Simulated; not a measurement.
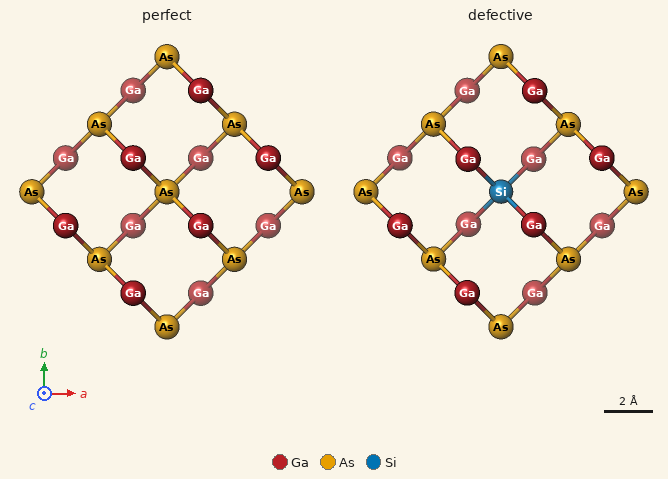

Left: perfect GaAs. Right: the same region with one point defect, after relaxing the atoms in a supercell of 64 sites. The picture is a ball-and-stick view of the atoms within 6.0 Å of one point, in a slice 3.4 Å thick across the line of sight, seen along the c axis.

The calculation used an electronic-structure code, DFT, PBEsol, PAW, plane waves. Set-up: plane-wave cutoff 420 eV; k-point mesh 1 × 1 × 1; mesh shifted by (0.25, 0.25, 0.25); no spin polarisation. Fermi-Dirac smearing of 0.01 eV. A uniform background neutralises the charged cell. The axes drawn are those of the host's conventional cell.

### What kind of defect was made?

An arsenic atom is replaced by silicon.

The charge state of the cell is −1.

### How does the lattice respond?

In the host the As atom has 4 Ga at 2.45 Å; the Si atom ends with 4 Ga at 2.37 Å. Of the host's atoms, a gallium atom moves furthest from its site, by 0.09 Å.

Limits of the set-up: the cell is charged, on a uniform background, and energies carry no finite-size correction.

Run time: the run behind this (64 atoms in its input, 3 SCF iterations) took 4.4 s of wall time on one NVIDIA GB200 GPU, with 8 threads of Arm Neoverse V2. The machine was shared with other jobs. The program was a development build.
